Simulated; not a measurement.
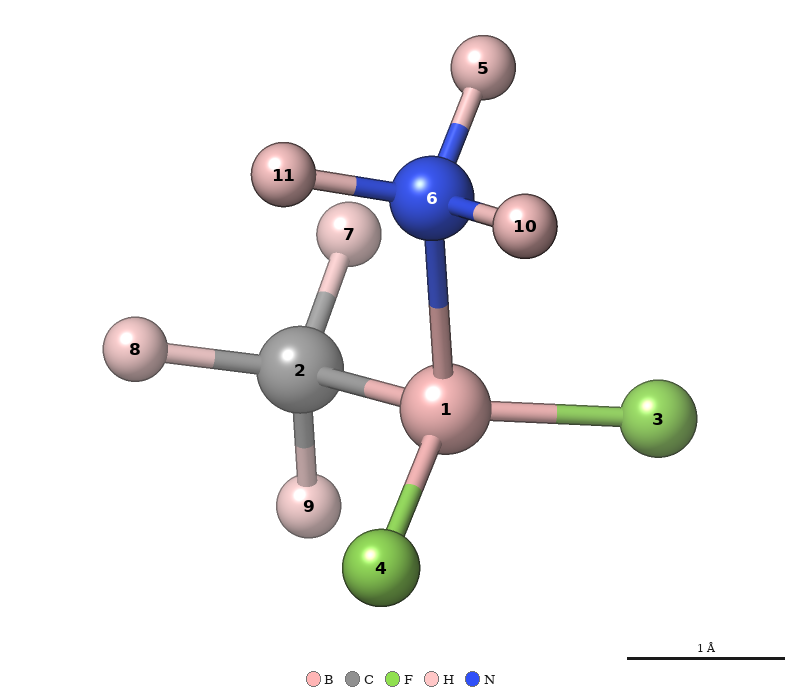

Orthographic view. Distant atoms are faded towards the background colour. The geometry was computed by an optimisation with PBE0-D4/def2-TZVP.

Write the connection table.

B1: C2, F3, F4, N6
C2: B1, H7, H8, H9
F3: B1
F4: B1
H5: N6
N6: B1, H5, H10, H11
H7: C2
H8: C2
H9: C2
H10: N6
H11: N6

Timing: the PBE0-D4/def2-TZVP run behind this (11 atoms in its input) took 2.8 min of wall time on 4 threads of AMD EPYC. The host was shared, so the time is rough. The program was a development build.
